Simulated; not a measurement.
**CH5BO: molecular dynamics**

The plan is to follow the molecule's vibrations and see whether its bonds hold. The start is relaxed first. Runs: 250 steps of 0.5 fs under a Nosé-Hoover thermostat at 300 K; 250 steps of 1 fs under a Langevin thermostat at 300 K. SMILES of the start: BOC.

Program: an electronic-structure code. Level of theory: RKS PBE0-D4/6-31G. These are calculated values, not measurements.

## (1) Starting point

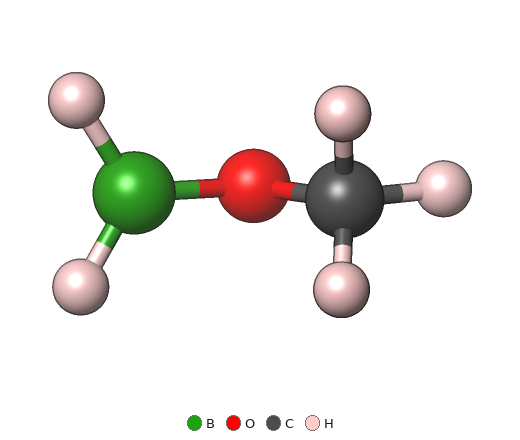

The starting structure, seen from a chosen angle (boron green, oxygen red, carbon dark grey, hydrogen pink).

Coordinates:

```xyz
8

B    -0.6473    0.7105   -0.8228
O     0.3422   -0.2859   -0.7880
C     0.5345   -0.6284    0.5449
H    -1.7583    0.4599   -0.9404
H    -0.3929    1.8903   -0.8175
H    -0.3471   -1.0468    1.0267
H     1.3795   -1.4106    0.5972
H     0.9815    0.2540    1.1442
```

## (2) Preparing the start

The input, input.yaml:

```yaml
crystal:
  periodic: [false, false, false]
  atoms:
    - { symbol: B, position_ang: [-0.6473, 0.7105, -0.8228] }
    - { symbol: O, position_ang: [0.3422, -0.2859, -0.788] }
    - { symbol: C, position_ang: [0.5345, -0.6284, 0.5449] }
    - { symbol: H, position_ang: [-1.7583, 0.4599, -0.9404] }
    - { symbol: H, position_ang: [-0.3929, 1.8903, -0.8175] }
    - { symbol: H, position_ang: [-0.3471, -1.0468, 1.0267] }
    - { symbol: H, position_ang: [1.3795, -1.4106, 0.5972] }
    - { symbol: H, position_ang: [0.9815, 0.254, 1.1442] }
basis:
  gaussian: { orbitals: "6-31G" }
hamiltonian:
  xc: pbe0
  dispersion: d4
relax:
  f_tol: 0.02
  max_steps: 40
scf:
  lower_state_search: "off"
```

Launch:

```
$ dft run input.yaml --threads 1 --pin off --max-ram 2048MiB --backend cpu --events-out ev --progress --plain --runs-dir out
```

Standard output:

```text
Warning: RAYON_NUM_THREADS=1 ignored (pool sized by the plan → 1); use --threads N
The last accepted step is kept in <dir> (removed where the run ends without a failure and the disk answers)
Engine: dft, aarch64-unknown-linux-gnu
Functional definition: PBE0
  parameter a = 0.25
  parameter kappa = 0.804
  parameter beta = 0.06672455060314922
  exchange = (1 - a)*pbe_x(kappa = kappa, mu = beta*pi^2/3) + a*exact_x
  correlation = pbe_c(beta = beta)
these checks for a lower state are left out or cut short: stability, starts, cluster_reference, orbital_swaps, neighbouring_geometries, increment
537 factors; integrals over basis functions are off by at most 2.3e-4 eV
mean field evaluation 1: about -3832.6821 eV, gradient 3.5e1 eV
mean field evaluation 2: about -3829.0525 eV, gradient 5.7e1 eV
mean field evaluation 4: about -3835.1975 eV, gradient 1.9e0 eV
mean field evaluation 8: about -3835.2028 eV, gradient 4.7e-2 eV
mean field -3835.20283919 eV, -140.9411047464 hartree, gradient 9.3e-6 eV, S^2 0.000000; 0 other end points of the search recorded, 0 dependent functions left out
the calculation of the forces begins
reference -3835.20285530 eV, -140.9411053385 hartree; 12, 12 occupied and 25, 25 virtual orbitals, 537 factors
relax step   1: F+E_penalty+E_count = -3835.27510756 eV  Δ(F+E_penalty+E_count) = +0.000e0 eV  max|allowed force component| = 3.611e0 eV/Å  Δτ_max = 0.0000 Å  (12 SCF iters, accepted)
these checks for a lower state are left out or cut short: stability, starts, cluster_reference, orbital_swaps, neighbouring_geometries, increment
537 factors; integrals over basis functions are off by at most 2.3e-4 eV
mean field evaluation 16: about -3835.4579 eV, gradient 1.3e-1 eV
mean field -3835.45393469 eV, -140.9503323356 hartree, gradient 2.1e-6 eV, S^2 0.000000; 0 other end points of the search recorded, 0 dependent functions left out
the calculation of the forces begins
reference -3835.45395093 eV, -140.9503329325 hartree; 12, 12 occupied and 25, 25 virtual orbitals, 537 factors
relax step   2: F+E_penalty+E_count = -3835.52608581 eV  Δ(F+E_penalty+E_count) = -2.510e-1 eV  max|allowed force component| = 1.274e0 eV/Å  Δτ_max = 0.1253 Å  (19 SCF iters, accepted)
these checks for a lower state are left out or cut short: stability, starts, cluster_reference, orbital_swaps, neighbouring_geometries, increment
537 factors; integrals over basis functions are off by at most 2.4e-4 eV
mean field -3835.58837681 eV, -140.9552729928 hartree, gradient 4.1e-6 eV, S^2 0.000000; 0 other end points of the search recorded, 0 dependent functions left out
the calculation of the forces begins
reference -3835.58839323 eV, -140.9552735960 hartree; 12, 12 occupied and 25, 25 virtual orbitals, 537 factors
relax step   3: F+E_penalty+E_count = -3835.66000559 eV  Δ(F+E_penalty+E_count) = -1.339e-1 eV  max|allowed force component| = 5.568e-1 eV/Å  Δτ_max = 0.0846 Å  (18 SCF iters, accepted)
these checks for a lower state are left out or cut short: stability, starts, cluster_reference, orbital_swaps, neighbouring_geometries, increment
537 factors; integrals over basis functions are off by at most 2.4e-4 eV
mean field evaluation 32: about -3835.7353 eV, gradient 1.5e-3 eV
mean field -3835.73529462 eV, -140.9606721223 hartree, gradient 1.5e-6 eV, S^2 0.000000; 0 other end points of the search recorded, 0 dependent functions left out
the calculation of the forces begins
reference -3835.73531145 eV, -140.9606727409 hartree; 12, 12 occupied and 25, 25 virtual orbitals, 537 factors
relax step   4: F+E_penalty+E_count = -3835.80546618 eV  Δ(F+E_penalty+E_count) = -1.455e-1 eV  max|allowed force component| = 6.190e-1 eV/Å  Δτ_max = 0.1984 Å  (19 SCF iters, accepted)
these checks for a lower state are left out or cut short: stability, starts, cluster_reference, orbital_swaps, neighbouring_geometries, increment
537 factors; integrals over basis functions are off by at most 2.4e-4 eV
mean field -3835.83813725 eV, -140.9644515193 hartree, gradient 1.8e-6 eV, S^2 0.000000; 0 other end points of the search recorded, 0 dependent functions left out
the calculation of the forces begins
reference -3835.83815396 eV, -140.9644521334 hartree; 12, 12 occupied and 25, 25 virtual orbitals, 537 factors
relax step   5: F+E_penalty+E_count = -3835.90708164 eV  Δ(F+E_penalty+E_count) = -1.016e-1 eV  max|allowed force component| = 9.639e-1 eV/Å  Δτ_max = 0.1950 Å  (19 SCF iters, accepted)
these checks for a lower state are left out or cut short: stability, starts, cluster_reference, orbital_swaps, neighbouring_geometries, increment
537 factors; integrals over basis functions are off by at most 2.4e-4 eV
mean field -3835.95874010 eV, -140.9688835926 hartree, gradient 4.9e-6 eV, S^2 0.000000; 0 other end points of the search recorded, 0 dependent functions left out
the calculation of the forces begins
reference -3835.95875692 eV, -140.9688842104 hartree; 12, 12 occupied and 25, 25 virtual orbitals, 537 factors
relax step   6: F+E_penalty+E_count = -3836.02741226 eV  Δ(F+E_penalty+E_count) = -1.203e-1 eV  max|allowed force component| = 1.723e0 eV/Å  Δτ_max = 0.1965 Å  (19 SCF iters, accepted)
these checks for a lower state are left out or cut short: stability, starts, cluster_reference, orbital_swaps, neighbouring_geometries, increment
537 factors; integrals over basis functions are off by at most 2.4e-4 eV
mean field -3836.06464269 eV, -140.9727754410 hartree, gradient 4.6e-6 eV, S^2 0.000000; 0 other end points of the search recorded, 0 dependent functions left out
the calculation of the forces begins
reference -3836.06465951 eV, -140.9727760589 hartree; 12, 12 occupied and 25, 25 virtual orbitals, 537 factors
relax step   7: F+E_penalty+E_count = -3836.13295016 eV  Δ(F+E_penalty+E_count) = -1.055e-1 eV  max|allowed force component| = 1.443e0 eV/Å  Δτ_max = 0.1979 Å  (19 SCF iters, accepted)
these checks for a lower state are left out or cut short: stability, starts, cluster_reference, orbital_swaps, neighbouring_geometries, increment
537 factors; integrals over basis functions are off by at most 2.2e-4 eV
mean field -3836.28318737 eV, -140.9808068098 hartree, gradient 5.1e-6 eV, S^2 0.000000; 0 other end points of the search recorded, 0 dependent functions left out
the calculation of the forces begins
reference -3836.28320383 eV, -140.9808074146 hartree; 12, 12 occupied and 25, 25 virtual orbitals, 537 factors
relax step   8: F+E_penalty+E_count = -3836.35266827 eV  Δ(F+E_penalty+E_count) = -2.197e-1 eV  max|allowed force component| = 7.137e-1 eV/Å  Δτ_max = 0.1996 Å  (18 SCF iters, accepted)
these checks for a lower state are left out or cut short: stability, starts, cluster_reference, orbital_swaps, neighbouring_geometries, increment
537 factors; integrals over basis functions are off by at most 2.1e-4 eV
mean field evaluation 64: about -3835.9467 eV, gradient 8.5e0 eV
mean field -3836.31848900 eV, -140.9821041207 hartree, gradient 6.4e-6 eV, S^2 0.000000; 0 other end points of the search recorded, 0 dependent functions left out
the calculation of the forces begins
reference -3836.31850502 eV, -140.9821047094 hartree; 12, 12 occupied and 25, 25 virtual orbitals, 537 factors
relax step   9: F+E_penalty+E_count = -3836.38964017 eV  Δ(F+E_penalty+E_count) = -3.697e-2 eV  max|allowed force component| = 9.131e-1 eV/Å  Δτ_max = 0.1942 Å  (18 SCF iters, accepted)
these checks for a lower state are left out or cut short: stability, starts, cluster_reference, orbital_swaps, neighbouring_geometries, increment
537 factors; integrals over basis functions are off by at most 2.1e-4 eV
mean field -3836.37006061 eV, -140.9839993423 hartree, gradient 3.1e-6 eV, S^2 0.000000; 0 other end points of the search recorded, 0 dependent functions left out
the calculation of the forces begins
reference -3836.37007648 eV, -140.9839999256 hartree; 12, 12 occupied and 25, 25 virtual orbitals, 537 factors
relax step  10: F+E_penalty+E_count = -3836.44140192 eV  Δ(F+E_penalty+E_count) = -5.176e-2 eV  max|allowed force component| = 2.874e-1 eV/Å  Δτ_max = 0.1269 Å  (19 SCF iters, accepted)
these checks for a lower state are left out or cut short: stability, starts, cluster_reference, orbital_swaps, neighbouring_geometries, increment
537 factors; integrals over basis functions are off by at most 2.1e-4 eV
mean field -3836.39687628 eV, -140.9849848001 hartree, gradient 3.2e-6 eV, S^2 0.000000; 0 other end points of the search recorded, 0 dependent functions left out
the calculation of the forces begins
reference -3836.39689254 eV, -140.9849853978 hartree; 12, 12 occupied and 25, 25 virtual orbitals, 537 factors
relax step  11: F+E_penalty+E_count = -3836.46764106 eV  Δ(F+E_penalty+E_count) = -2.624e-2 eV  max|allowed force component| = 3.553e-1 eV/Å  Δτ_max = 0.1212 Å  (17 SCF iters, accepted)
these checks for a lower state are left out or cut short: stability, starts, cluster_reference, orbital_swaps, neighbouring_geometries, increment
537 factors; integrals over basis functions are off by at most 2.1e-4 eV
mean field -3836.40129794 eV, -140.9851472929 hartree, gradient 3.8e-6 eV, S^2 0.000000; 0 other end points of the search recorded, 0 dependent functions left out
the calculation of the forces begins
reference -3836.40131412 eV, -140.9851478878 hartree; 12, 12 occupied and 25, 25 virtual orbitals, 537 factors
relax step  12: F+E_penalty+E_count = -3836.47212253 eV  Δ(F+E_penalty+E_count) = -4.481e-3 eV  max|allowed force component| = 1.397e-1 eV/Å  Δτ_max = 0.0361 Å  (18 SCF iters, accepted)
these checks for a lower state are left out or cut short: stability, starts, cluster_reference, orbital_swaps, neighbouring_geometries, increment
537 factors; integrals over basis functions are off by at most 2.1e-4 eV
mean field evaluation 96: about -3836.4048 eV, gradient 2.8e-6 eV
mean field -3836.40477133 eV, -140.9852749379 hartree, gradient 2.9e-6 eV, S^2 0.000000; 0 other end points of the search recorded, 0 dependent functions left out
the calculation of the forces begins
reference -3836.40478752 eV, -140.9852755329 hartree; 12, 12 occupied and 25, 25 virtual orbitals, 537 factors
relax step  13: F+E_penalty+E_count = -3836.47564761 eV  Δ(F+E_penalty+E_count) = -3.525e-3 eV  max|allowed force component| = 3.551e-2 eV/Å  Δτ_max = 0.0174 Å  (13 SCF iters, accepted)
these checks for a lower state are left out or cut short: stability, starts, cluster_reference, orbital_swaps, neighbouring_geometries, increment
537 factors; integrals over basis functions are off by at most 2.1e-4 eV
mean field -3836.40484387 eV, -140.9852776036 hartree, gradient 1.5e-6 eV, S^2 0.000000; 0 other end points of the search recorded, 0 dependent functions left out
the calculation of the forces begins
reference -3836.40486006 eV, -140.9852781984 hartree; 12, 12 occupied and 25, 25 virtual orbitals, 537 factors
relax step  14: F+E_penalty+E_count = -3836.47573243 eV  Δ(F+E_penalty+E_count) = -8.481e-5 eV  max|allowed force component| = 1.036e-2 eV/Å  Δτ_max = 0.0029 Å  (13 SCF iters, accepted)
Total energy: -3836.47574861 eV, -140.9878833049 hartree
Atom 0 at    -0.642335     0.846855    -0.880909 Å, force     0.007968     0.005185     0.007953 eV/Å
Atom 1 at     0.509538     0.442979    -0.276549 Å, force    -0.010364    -0.007536     0.001431 eV/Å
Atom 2 at     0.589727    -0.647699     0.667959 Å, force     0.002267     0.009759    -0.008647 eV/Å
Atom 3 at    -1.678754     0.286405    -0.639011 Å, force     0.000204    -0.000971    -0.002089 eV/Å
Atom 4 at    -0.555408     1.764008    -1.638593 Å, force    -0.000066    -0.003172    -0.001621 eV/Å
Atom 5 at    -0.394273    -1.099216     0.833779 Å, force    -0.000431    -0.001415     0.000827 eV/Å
Atom 6 at     1.279914    -1.393773     0.269886 Å, force     0.000522    -0.001056     0.000829 eV/Å
Atom 7 at     0.983690    -0.256560     1.607738 Å, force    -0.000100    -0.000794     0.001318 eV/Å
Dipole moment:    -0.017625    -0.329168     0.275138 e Å
Checks for a lower state left out: stability, starts, cluster_reference, orbital_swaps, neighbouring_geometries, increment
```

Wall time 16 s (1 thread of Arm Neoverse V1, shared host); peak memory 0.11 GiB.

The steps of the relaxation:

```tsv
step	energy from step 1 (eV)	largest force component (eV/Å)
1	0.0000	3.6109
2	-0.2510	1.2738
3	-0.3849	0.5568
4	-0.5304	0.6190
5	-0.6320	0.9639
6	-0.7523	1.7229
7	-0.8578	1.4426
8	-1.0776	0.7137
9	-1.1145	0.9131
10	-1.1663	0.2874
11	-1.1925	0.3553
12	-1.1970	0.1397
13	-1.2005	0.0355
14	-1.2006	0.0104
```

Step 1 is the start.

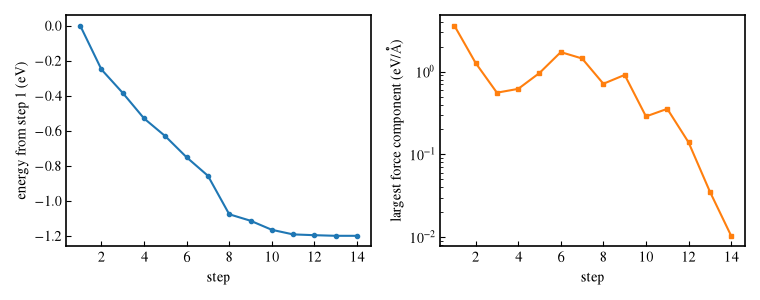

Energy and largest force along the relaxation.

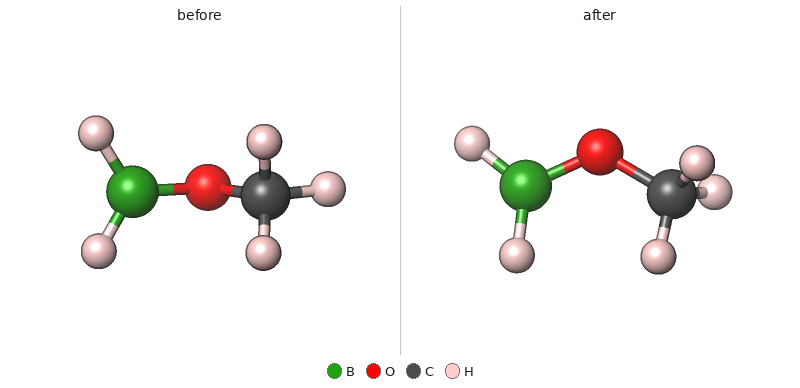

Before and after, at one scale.

After: Bond lengths: B1–O2 1.362 Å, O2–C3 1.445 Å, B1–H4 1.203 Å, B1–H5 1.193 Å, C3–H6 1.095 Å, C3–H7 1.092 Å, C3–H8 1.092 Å. Angles: B1–O2–C3 124.1°, O2–B1–H4 120.1°, O2–B1–H5 116.6°, H4–B1–H5 123.3°, O2–C3–H6 111.1°, O2–C3–H7 108.2°, O2–C3–H8 108.2°, H6–C3–H7 110.0°, H6–C3–H8 110.0°, H7–C3–H8 109.3°.

## (3) Run 1

250 steps of 0.5 fs under a Nosé-Hoover thermostat at 300 K, from the relaxed start.

The input, input.yaml:

```yaml
crystal:
  periodic: [false, false, false]
  atoms:
    - { symbol: B, position_ang: [-0.642335, 0.846855, -0.880909] }
    - { symbol: O, position_ang: [0.509538, 0.442979, -0.276549] }
    - { symbol: C, position_ang: [0.589727, -0.647699, 0.667959] }
    - { symbol: H, position_ang: [-1.678754, 0.286405, -0.639011] }
    - { symbol: H, position_ang: [-0.555408, 1.764008, -1.638593] }
    - { symbol: H, position_ang: [-0.394273, -1.099216, 0.833779] }
    - { symbol: H, position_ang: [1.279914, -1.393773, 0.269886] }
    - { symbol: H, position_ang: [0.98369, -0.25656, 1.607738] }
basis:
  gaussian: { orbitals: "6-31G" }
hamiltonian:
  xc: pbe0
  dispersion: d4
md:
  timestep: 0.5
  n_steps: 250
  ensemble: nvt_nose_hoover
  temperature: 300.0
  initial_velocities: maxwell_boltzmann
  seed: 644073
  nose_hoover: { tau: 50.0, chain_length: 1 }
scf:
  lower_state_search: "off"
```

Launch:

```
$ dft run input.yaml --threads 1 --pin off --max-ram 2048MiB --backend cpu --events-out ev --progress --plain --runs-dir out
```

Standard output, cut to the lines that bear on the results:

```text
Warning: RAYON_NUM_THREADS=1 ignored (pool sized by the plan → 1); use --threads N
[...]
[... 1 set-up line as earlier in the session ...]
[...]
536 factors; integrals over basis functions are off by at most 2.1e-4 eV
[...]
mean field -3836.40483196 eV, -140.9852771658 hartree, gradient 9.4e-6 eV, S^2 0.000000; 0 other end points of the search recorded, 0 dependent functions left out
[...]
reference -3836.40484795 eV, -140.9852777536 hartree; 12, 12 occupied and 25, 25 virtual orbitals, 536 factors
md step     0: t =     0.00 fs  T =   300.0 K  F+E_penalty+E_count = -3836.47572052 eV  E_kin = 0.232668 eV  conserved = -3836.24305252 eV  (12 SCF iters)
[...]
md step    19: t =     9.50 fs  T =    60.1 K  F+E_penalty+E_count = -3836.28622038 eV  E_kin = 0.046604 eV  conserved = -3836.24096141 eV  (14 SCF iters)
[...]
md step    38: t =    19.00 fs  T =   199.7 K  F+E_penalty+E_count = -3836.38874918 eV  E_kin = 0.154904 eV  conserved = -3836.24224742 eV  (20 SCF iters, 3 dispersion substeps)
[...]
md step    57: t =    28.50 fs  T =    93.9 K  F+E_penalty+E_count = -3836.29657536 eV  E_kin = 0.072832 eV  conserved = -3836.24067206 eV  (13 SCF iters, 3 dispersion substeps)
[...]
md step    74: t =    37.00 fs  T =   248.7 K  F+E_penalty+E_count = -3836.40259713 eV  E_kin = 0.192915 eV  conserved = -3836.24273003 eV  (20 SCF iters)
md step    75: t =    37.50 fs  T =   237.5 K  F+E_penalty+E_count = -3836.39240198 eV  E_kin = 0.184226 eV  conserved = -3836.24255360 eV  (20 SCF iters)
```

## (4) The log goes on: dynamics from the start

The log, continued, cut to the lines that bear on the results:

```text
md step    76: t =    38.00 fs  T =   206.8 K  F+E_penalty+E_count = -3836.36694793 eV  E_kin = 0.160412 eV  conserved = -3836.24213689 eV  (20 SCF iters)
[...]
md step    99: t =    49.50 fs  T =   260.1 K  F+E_penalty+E_count = -3836.38062980 eV  E_kin = 0.201727 eV  conserved = -3836.24185347 eV  (19 SCF iters, 3 dispersion substeps)
[...]
md step   122: t =    61.00 fs  T =   220.0 K  F+E_penalty+E_count = -3836.31873724 eV  E_kin = 0.170612 eV  conserved = -3836.24160157 eV  (20 SCF iters, 3 dispersion substeps)
[...]
md step   145: t =    72.50 fs  T =   170.6 K  F+E_penalty+E_count = -3836.23681988 eV  E_kin = 0.132297 eV  conserved = -3836.24086044 eV  (19 SCF iters, 3 dispersion substeps)
[...]
md step   168: t =    84.00 fs  T =   240.2 K  F+E_penalty+E_count = -3836.22803230 eV  E_kin = 0.186300 eV  conserved = -3836.23967270 eV  (19 SCF iters, 3 dispersion substeps)
md step   169: t =    84.50 fs  T =   248.4 K  F+E_penalty+E_count = -3836.23231064 eV  E_kin = 0.192612 eV  conserved = -3836.23999944 eV  (19 SCF iters, 3 dispersion substeps)
md step   170: t =    85.00 fs  T =   272.7 K  F+E_penalty+E_count = -3836.24924557 eV  E_kin = 0.211516 eV  conserved = -3836.24055375 eV  (19 SCF iters, 3 dispersion substeps)
```

## (5) More of the same log: dynamics from the start

Output, continued, cut to the lines that bear on the results:

```text
md step   171: t =    85.50 fs  T =   302.5 K  F+E_penalty+E_count = -3836.27000748 eV  E_kin = 0.234601 eV  conserved = -3836.24101926 eV  (19 SCF iters, 3 dispersion substeps)
[...]
md step   190: t =    95.00 fs  T =   416.1 K  F+E_penalty+E_count = -3836.30156708 eV  E_kin = 0.322697 eV  conserved = -3836.24103562 eV  (20 SCF iters, 3 dispersion substeps)
[...]
md step   209: t =   104.50 fs  T =   263.5 K  F+E_penalty+E_count = -3836.12583141 eV  E_kin = 0.204325 eV  conserved = -3836.24019384 eV  (20 SCF iters, 3 dispersion substeps)
[...]
md step   228: t =   114.00 fs  T =   372.5 K  F+E_penalty+E_count = -3836.13916359 eV  E_kin = 0.288916 eV  conserved = -3836.23913144 eV  (20 SCF iters, 3 dispersion substeps)
[...]
Total energy: -3836.27644990 eV, -140.9805592123 hartree
Atom 0 at    -0.627028     0.802605    -0.894251 Å, force    -1.074093     2.210512    -0.210100 eV/Å
Atom 1 at     0.515221     0.462726    -0.273403 Å, force     0.189207    -0.650936     0.200930 eV/Å
Atom 2 at     0.576302    -0.649082     0.669919 Å, force    -0.857827    -0.032672    -0.718505 eV/Å
Atom 3 at    -1.692231     0.263101    -0.615840 Å, force     0.516268    -0.043453    -0.382378 eV/Å
Atom 4 at    -0.583150     1.905286    -1.517403 Å, force    -0.059517    -1.486534     0.310432 eV/Å
Atom 5 at    -0.451748    -1.071002     0.867752 Å, force     1.053076     0.379920    -0.123449 eV/Å
Atom 6 at     1.236247    -1.384150     0.225860 Å, force     0.057775    -0.410413     0.040479 eV/Å
Atom 7 at     1.031656    -0.234769     1.543230 Å, force     0.175112     0.033577     0.882591 eV/Å
Dipole moment:     0.012420    -0.389074     0.267450 e Å
Checks for a lower state left out: stability, starts, cluster_reference, orbital_swaps, neighbouring_geometries, increment
```

Run time: 3.6 min. Hardware: 1 thread of Arm Neoverse V1, shared host; peak memory 0.08 GiB.

(Continued in part 2 of 2.)
